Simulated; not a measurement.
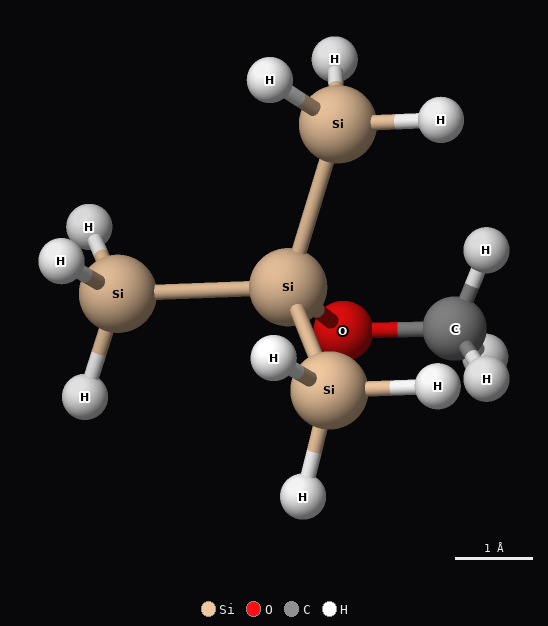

Fig. 1: The input geometry (ball-and-stick view, seen at a tilt).

## Molecular dynamics, with input and output: CH₁₂OSi₄ (part 1 of 4)

System: CH₁₂OSi₄.
Method: RKS PBE0-D4/STO-3G.

One setting was made poor on purpose. It belongs to a series of runs on one base structure; here: dynamics from the start.

The program's output:
```
Engine: dft, aarch64-unknown-linux-gnu
Functional definition: PBE0
  parameter a = 0.25
  parameter kappa = 0.804
  parameter beta = 0.06672455060314922
  exchange = (1 - a)*pbe_x(kappa = kappa, mu = beta*pi^2/3) + a*exact_x
  correlation = pbe_c(beta = beta)
784 factors; integrals over basis functions are off by at most 1.4e-5 eV
mean field evaluation 1: about -34366.3532 eV, gradient 2.8e1 eV
mean field evaluation 2: about -34365.6073 eV, gradient 3.4e1 eV
mean field evaluation 4: about -34369.0006 eV, gradient 6.6e-1 eV
mean field evaluation 8: about -34368.9535 eV, gradient 1.7e-2 eV
mean field -34368.95345694 eV, -1263.0357434293 hartree, gradient 3.1e-5 eV, S^2 0.000000; 0 other end points of the search recorded, 0 dependent functions left out
the calculation of the forces begins
reference -34368.95347982 eV, -1263.0357442702 hartree; 41, 41 occupied and 17, 17 virtual orbitals, 784 factors
md step     0: t =     0.00 fs  T =   400.0 K  F+E_penalty+E_count = -34369.42380163 eV  E_kin = 0.827264 eV  conserved = -34368.59653764 eV  (21 SCF iters)
these checks for a lower state are left out or cut short: starts, cluster_reference, orbital_swaps, neighbouring_geometries, increment
784 factors; integrals over basis functions are off by at most 1.6e-5 eV
mean field evaluation 16: about -34368.2719 eV, gradient 1.4e-1 eV
mean field -34368.27202363 eV, -1263.0107012168 hartree, gradient 1.2e-5 eV, S^2 0.000000; 0 other end points of the search recorded, 0 dependent functions left out
[... from here on the field's lines of each further geometry are left out, up to the last ...]
md step     1: t =     3.00 fs  T =   262.1 K  F+E_penalty+E_count = -34368.74581188 eV  E_kin = 0.542059 eV  conserved = -34368.20375314 eV  (25 SCF iters, 7 dispersion substeps)
md step     2: t =     6.00 fs  T =   219.8 K  F+E_penalty+E_count = -34368.45235595 eV  E_kin = 0.454605 eV  conserved = -34367.99775087 eV  (25 SCF iters, 7 dispersion substeps)
md step     3: t =     9.00 fs  T =   214.1 K  F+E_penalty+E_count = -34368.60488561 eV  E_kin = 0.442771 eV  conserved = -34368.16211499 eV  (25 SCF iters, 7 dispersion substeps)
md step     4: t =    12.00 fs  T =   249.4 K  F+E_penalty+E_count = -34368.37784067 eV  E_kin = 0.515774 eV  conserved = -34367.86206647 eV  (25 SCF iters, 7 dispersion substeps)
md step     5: t =    15.00 fs  T =   227.7 K  F+E_penalty+E_count = -34367.25032638 eV  E_kin = 0.470886 eV  conserved = -34366.77944002 eV  (26 SCF iters, 7 dispersion substeps)
md step     6: t =    18.00 fs  T =   521.2 K  F+E_penalty+E_count = -34367.94535289 eV  E_kin = 1.077863 eV  conserved = -34366.86748979 eV  (25 SCF iters, 7 dispersion substeps)
md step     7: t =    21.00 fs  T =  5553.7 K  F+E_penalty+E_count = -34363.52253671 eV  E_kin = 11.485925 eV  conserved = -34352.03661139 eV  (24 SCF iters, 9 dispersion substeps)
md step     8: t =    24.00 fs  T = 30479.5 K  F+E_penalty+E_count = -34358.20257584 eV  E_kin = 63.036557 eV  conserved = -34295.16601884 eV  (57 SCF iters, 35 dispersion substeps)
md step     9: t =    27.00 fs  T = 32798.7 K  F+E_penalty+E_count = -34354.08226138 eV  E_kin = 67.832898 eV  conserved = -34286.24936374 eV  (49 SCF iters, 71 dispersion substeps)
md step    10: t =    30.00 fs  T = 31765.3 K  F+E_penalty+E_count = -34352.08593666 eV  E_kin = 65.695663 eV  conserved = -34286.39027414 eV  (55 SCF iters, 69 dispersion substeps)
md step    11: t =    33.00 fs  T = 31638.4 K  F+E_penalty+E_count = -34351.27555853 eV  E_kin = 65.433233 eV  conserved = -34285.84232506 eV  (45 SCF iters, 69 dispersion substeps)
md step    12: t =    36.00 fs  T = 30634.1 K  F+E_penalty+E_count = -34349.00171981 eV  E_kin = 63.356196 eV  conserved = -34285.64552391 eV  (56 SCF iters, 69 dispersion substeps)
md step    13: t =    39.00 fs  T = 30734.8 K  F+E_penalty+E_count = -34349.15517926 eV  E_kin = 63.564472 eV  conserved = -34285.59070735 eV  (42 SCF iters, 69 dispersion substeps)
md step    14: t =    42.00 fs  T = 33288.0 K  F+E_penalty+E_count = -34345.05728801 eV  E_kin = 68.844866 eV  conserved = -34276.21242176 eV  (42 SCF iters, 69 dispersion substeps)
md step    15: t =    45.00 fs  T = 52142.8 K  F+E_penalty+E_count = -34343.17520625 eV  E_kin = 107.839589 eV  conserved = -34235.33561678 eV  (53 SCF iters, 69 dispersion substeps)
md step    16: t =    48.00 fs  T = 51933.7 K  F+E_penalty+E_count = -34343.23303712 eV  E_kin = 107.407159 eV  conserved = -34235.82587839 eV  (59 SCF iters, 61 dispersion substeps)
md step    17: t =    51.00 fs  T = 52083.9 K  F+E_penalty+E_count = -34343.46883009 eV  E_kin = 107.717783 eV  conserved = -34235.75104737 eV  (115 SCF iters, 61 dispersion substeps)
md step    18: t =    54.00 fs  T = 52361.6 K  F+E_penalty+E_count = -34344.26236910 eV  E_kin = 108.292120 eV  conserved = -34235.97024875 eV  (73 SCF iters, 61 dispersion substeps)
md step    19: t =    57.00 fs  T = 52326.0 K  F+E_penalty+E_count = -34344.01718401 eV  E_kin = 108.218544 eV  conserved = -34235.79864033 eV  (68 SCF iters, 61 dispersion substeps)
md step    20: t =    60.00 fs  T = 52222.1 K  F+E_penalty+E_count = -34343.78886517 eV  E_kin = 108.003698 eV  conserved = -34235.78516763 eV  (66 SCF iters, 61 dispersion substeps)
md step    21: t =    63.00 fs  T = 52195.2 K  F+E_penalty+E_count = -34343.64240522 eV  E_kin = 107.948079 eV  conserved = -34235.69432586 eV  (98 SCF iters, 61 dispersion substeps)
md step    22: t =    66.00 fs  T = 52275.3 K  F+E_penalty+E_count = -34343.89281474 eV  E_kin = 108.113684 eV  conserved = -34235.77913036 eV  (66 SCF iters, 61 dispersion substeps)
md step    23: t =    69.00 fs  T = 52379.4 K  F+E_penalty+E_count = -34344.18861111 eV  E_kin = 108.329035 eV  conserved = -34235.85957624 eV  (60 SCF iters, 61 dispersion substeps)
md step    24: t =    72.00 fs  T = 52512.7 K  F+E_penalty+E_count = -34344.37656417 eV  E_kin = 108.604621 eV  conserved = -34235.77194364 eV  (56 SCF iters, 61 dispersion substeps)
md step    25: t =    75.00 fs  T = 52776.7 K  F+E_penalty+E_count = -34345.08424127 eV  E_kin = 109.150586 eV  conserved = -34235.93365510 eV  (64 SCF iters, 61 dispersion substeps)
md step    26: t =    78.00 fs  T = 52788.0 K  F+E_penalty+E_count = -34344.92082351 eV  E_kin = 109.174107 eV  conserved = -34235.74671622 eV  (63 SCF iters, 67 dispersion substeps)
md step    27: t =    81.00 fs  T = 52892.9 K  F+E_penalty+E_count = -34345.25578160 eV  E_kin = 109.391075 eV  conserved = -34235.86470673 eV  (56 SCF iters, 67 dispersion substeps)
md step    28: t =    84.00 fs  T = 52864.4 K  F+E_penalty+E_count = -34345.10570698 eV  E_kin = 109.331942 eV  conserved = -34235.77376522 eV  (49 SCF iters, 67 dispersion substeps)
md step    29: t =    87.00 fs  T = 52771.7 K  F+E_penalty+E_count = -34344.98837892 eV  E_kin = 109.140224 eV  conserved = -34235.84815493 eV  (56 SCF iters, 67 dispersion substeps)
md step    30: t =    90.00 fs  T = 52764.2 K  F+E_penalty+E_count = -34344.96022053 eV  E_kin = 109.124825 eV  conserved = -34235.83539535 eV  (263 SCF iters, 67 dispersion substeps)
md step    31: t =    93.00 fs  T = 52706.2 K  F+E_penalty+E_count = -34344.89249409 eV  E_kin = 109.004898 eV  conserved = -34235.88759560 eV  (55 SCF iters, 67 dispersion substeps)
md step    32: t =    96.00 fs  T = 52666.2 K  F+E_penalty+E_count = -34344.71478379 eV  E_kin = 108.922168 eV  conserved = -34235.79261581 eV  (53 SCF iters, 67 dispersion substeps)
md step    33: t =    99.00 fs  T = 52785.2 K  F+E_penalty+E_count = -34344.96398891 eV  E_kin = 109.168154 eV  conserved = -34235.79583508 eV  (54 SCF iters, 61 dispersion substeps)
md step    34: t =   102.00 fs  T = 52868.2 K  F+E_penalty+E_count = -34345.18376499 eV  E_kin = 109.339868 eV  conserved = -34235.84389671 eV  (53 SCF iters, 61 dispersion substeps)
md step    35: t =   105.00 fs  T = 53059.2 K  F+E_penalty+E_count = -34345.56494653 eV  E_kin = 109.734953 eV  conserved = -34235.82999345 eV  (41 SCF iters, 61 dispersion substeps)
md step    36: t =   108.00 fs  T = 53192.5 K  F+E_penalty+E_count = -34345.97541809 eV  E_kin = 110.010589 eV  conserved = -34235.96482930 eV  (47 SCF iters, 61 dispersion substeps)
md step    37: t =   111.00 fs  T = 53215.2 K  F+E_penalty+E_count = -34345.86249462 eV  E_kin = 110.057626 eV  conserved = -34235.80486881 eV  (51 SCF iters, 61 dispersion substeps)
md step    38: t =   114.00 fs  T = 53285.4 K  F+E_penalty+E_count = -34346.05810941 eV  E_kin = 110.202698 eV  conserved = -34235.85541177 eV  (42 SCF iters, 61 dispersion substeps)
md step    39: t =   117.00 fs  T = 53074.4 K  F+E_penalty+E_count = -34345.42406061 eV  E_kin = 109.766284 eV  conserved = -34235.65777655 eV  (41 SCF iters, 61 dispersion substeps)
the calculation of the forces begins
reference -34345.39693009 eV, -1262.1700570345 hartree; 41, 41 occupied and 17, 17 virtual orbitals, 757 factors
757 factors; integrals over basis functions are off by at most 2.8e-5 eV
mean field evaluation 608: about -34345.1883 eV, gradient 4.8e0 eV
mean field -34345.39689322 eV, -1262.1700556798 hartree, gradient 8.1e-6 eV, S^2 0.000000; 4 other end points of the search recorded, 0 dependent functions left out
the calculation of the forces begins
reference -34345.39693009 eV, -1262.1700570344 hartree; 41, 41 occupied and 17, 17 virtual orbitals, 757 factors
md step    40: t =   120.00 fs  T = 53142.2 K  F+E_penalty+E_count = -34345.76074135 eV  E_kin = 109.906626 eV  conserved = -34235.85411560 eV  (178 SCF iters, 61 dispersion substeps)
```

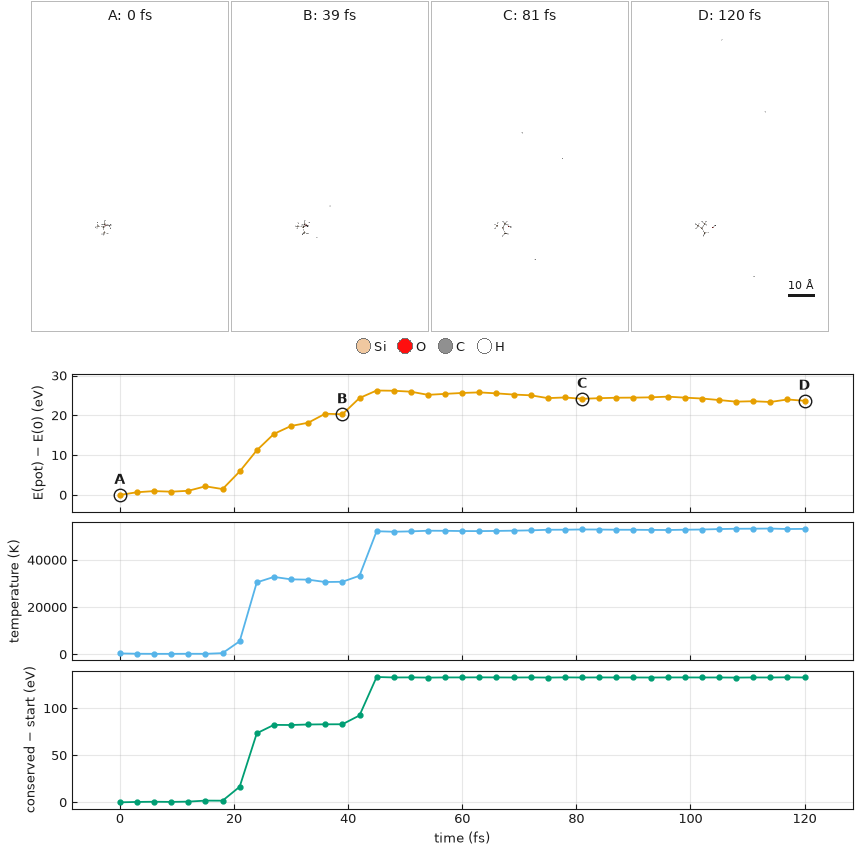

Fig. 2: Frames of the molecular dynamics (ball-and-stick, seen at a tilt) above the curves, on which the letters mark them. The trajectory kept here has 41 frames over 120 fs. The temperature starts at 400 K, ranges from 214 to 53285 K and averages 52783 K over the second half. The potential energy ends 23.663 eV above its first value. The conserved quantity stays within 130 eV. After an unweighted best fit of the last frame on the first, the root-mean-square displacement is 29.06 Å, and H5 has moved furthest (95.02 Å).

```
Total energy: -34345.76077821 eV, -1262.1834282064 hartree
Atom 0 at     0.639684    -0.302719    -1.742703 Å, force    -4.312004     3.258192    -0.404312 eV/Å
Atom 1 at    -2.890424    -0.874840     0.778671 Å, force    -2.469083     1.851040     2.698684 eV/Å
Atom 2 at    -3.632863    -0.332086     1.583638 Å, force     2.485456    -1.828091    -2.702829 eV/Å
Atom 3 at   -15.964295   -23.285711     4.468354 Å, force     0.001198     0.001656    -0.000442 eV/Å
Atom 4 at    24.678411   -10.670501   101.932275 Å, force    -0.000041     0.000119    -0.000132 eV/Å
Atom 5 at     3.826823    60.559917    39.832652 Å, force     0.000031    -0.000170     0.000070 eV/Å
Atom 6 at     2.546039     0.086427    -1.014614 Å, force     2.515965     2.430491     0.512025 eV/Å
Atom 7 at     3.257223    -0.927914    -1.575424 Å, force     1.751837    -1.989421    -0.826502 eV/Å
Atom 8 at     3.046142     1.291091    -1.737064 Å, force    -0.412587    -0.666935     0.900000 eV/Å
Atom 9 at     2.903904     0.099365     0.382841 Å, force    -0.282523     0.221321     0.205946 eV/Å
Atom 10 at    -0.694331     1.657723    -1.349911 Å, force     2.606433     0.085264     0.053769 eV/Å
Atom 11 at    -1.850558     1.953817    -2.267610 Å, force     0.674525    -0.439897     1.385692 eV/Å
Atom 12 at    -0.623432     1.949674     0.130212 Å, force    -1.379845    -0.794860    -1.096456 eV/Å
Atom 13 at     0.290740     2.739262    -1.573004 Å, force    -0.549042    -0.590539    -0.730759 eV/Å
Atom 14 at    -0.434109    -2.157523    -1.892060 Å, force    -0.870620    -1.718173     0.238182 eV/Å
Atom 15 at     0.182015    -3.233095    -1.153072 Å, force     0.010125     0.071659     0.290773 eV/Å
Atom 16 at    -1.805562    -1.967213    -1.428188 Å, force     0.359330    -0.088471    -0.167064 eV/Å
Atom 17 at    -0.464166    -2.690558    -3.226367 Å, force    -0.129156     0.196813    -0.356645 eV/Å
Dipole moment:    -0.705901    -1.816171   -10.096918 e Å
```

Trajectory as extended XYZ (Å, eV, eV/Å), 41 frames, from step=0 to step=40:
```
18
Properties=species:S:1:pos:R:3:forces:R:3 step=0 time_fs=0.0 energy=-34369.42380 temperature=400.0
Si    0.0197   -0.0862    0.0166    0.0005   0.0007  -0.0003
O     0.2336   -0.3127    1.7310    0.0011   0.0003  -0.0020
C    -1.0446   -0.3796    2.4063   -0.0011  -0.0007   0.0010
H    -1.6809   -1.2274    2.0729    0.0005  -0.0007   0.0002
H    -0.8472   -0.5200    3.4850   -0.0006  -0.0005  -0.0003
H    -1.6526    0.5445    2.2987   -0.0004  -0.0005   0.0006
Si    2.1245    0.0477   -0.7723   -0.0002   0.0005  -0.0007
H     2.8775   -1.1482   -0.4790   -0.0002   0.0000   0.0000
H     2.1025    0.2126   -2.2065    0.0003   0.0002   0.0001
H     2.8309    1.1745   -0.2114    0.0000   0.0003   0.0000
Si   -1.1199    1.8182   -0.4181    0.0002  -0.0006   0.0001
H    -2.5373    1.6723   -0.1839    0.0002   0.0005   0.0008
H    -0.6511    2.9221    0.3856    0.0009   0.0004  -0.0006
H    -0.9481    2.1819   -1.8049   -0.0009  -0.0002  -0.0001
Si   -1.0664   -1.8370   -0.9151   -0.0002   0.0005   0.0004
H    -2.4341   -1.9371   -0.4634   -0.0006   0.0010  -0.0013
H    -1.0983   -1.6772   -2.3499    0.0016  -0.0010   0.0002
H    -0.4136   -3.0924   -0.6287   -0.0010  -0.0002   0.0019
18
Properties=species:S:1:pos:R:3:forces:R:3 step=1 time_fs=3.0 energy=-34368.74581 temperature=262.1
Si   -0.0002   -0.0784    0.0297    0.9917  -0.3582  -0.8543
O     0.2288   -0.3112    1.7122    0.3205  -0.0047   0.7123
C    -1.0263   -0.3596    2.4142   -1.0512  -2.3866  -3.6378
H    -1.7093   -1.2010    2.0594    0.9186   0.2116   0.3417
H    -0.8527   -0.5488    3.4239    0.4330   0.0609   2.9182
H    -1.6691    0.4666    2.2096   -0.6767   2.0529   0.4538
Si    2.1318    0.0432   -0.7646   -1.5172   2.9210  -2.2123
H     2.8339   -1.1010   -0.5062    1.1783  -2.0201   0.2729
H     2.0044    0.2704   -2.2950    0.3939  -0.4211   2.2458
H     2.9142    1.1596   -0.2042   -0.4942  -0.5040  -0.2970
Si   -1.1213    1.7962   -0.4228    2.8126   1.5807   0.1189
H    -2.4453    1.6671   -0.1335   -2.5340  -0.1680   0.3390
H    -0.5895    2.8951    0.4170   -0.3967  -0.6880  -0.4583
H    -0.9220    2.2455   -1.7854   -0.1842  -0.2396   0.0498
Si   -1.0589   -1.8318   -0.9175   -0.5905   0.3190  -0.2158
H    -2.4192   -1.8909   -0.3947    0.2932  -0.1206  -0.2568
H    -1.1306   -1.6436   -2.3608   -0.0445  -0.0076   0.3483
H    -0.4304   -3.0997   -0.6941    0.1475  -0.2276   0.1317
18
Properties=species:S:1:pos:R:3:forces:R:3 step=2 time_fs=6.0 energy=-34368.45236 temperature=219.8
Si   -0.0171   -0.0716    0.0402    1.8794  -0.8162  -1.6393
O     0.2257   -0.3097    1.6973    0.3488   0.0428   1.3810
C    -1.0156   -0.3569    2.3958   -1.2439   1.6856   3.2157
H    -1.6587   -1.1564    2.0753   -0.6358  -1.7224  -0.4007
H    -0.8209   -0.5723    3.6143   -0.6350   1.2833  -3.9498
H    -1.7438    0.5656    2.1596    1.9946  -1.4050   1.3400
Si    2.1345    0.0477   -0.7638   -0.2944  -1.1388   0.0994
H     2.8918   -1.2279   -0.5098   -0.7855   1.1410  -0.4631
H     1.9402    0.2919   -2.1900    0.4407  -0.1931   0.2989
H     2.9551    1.1013   -0.2227   -0.1220   0.1688   0.0294
Si   -1.1140    1.7791   -0.4271   -1.6854   0.9088   0.7168
H    -2.5716    1.6475   -0.0539    1.3932   0.2471  -0.6805
H    -0.5620    2.8089    0.4090   -0.0584   0.1912   0.2067
H    -0.9119    2.2884   -1.7617   -0.2401  -0.3183  -0.1651
Si   -1.0532   -1.8256   -0.9205   -0.1435  -0.1246   0.1233
H    -2.3790   -1.8552   -0.3481   -0.0931  -0.2470  -0.1981
H    -1.1668   -1.6105   -2.3417   -0.0844   0.0643  -0.0350
H    -0.4345   -3.1266   -0.7481   -0.0349   0.2323   0.1205
```

Time and hardware: the PBE0-D4/STO-3G dynamics run behind this (18 atoms in its input) needed 4.7 min of wall time on one thread of Arm Neoverse V1, with a peak memory of 0.17 GiB. Command: `dft run input.yaml --threads 1 --pin off --max-ram 2048MiB --backend cpu --events-out ev --progress --plain --runs-dir out`. The host was shared, and the program was a development build.
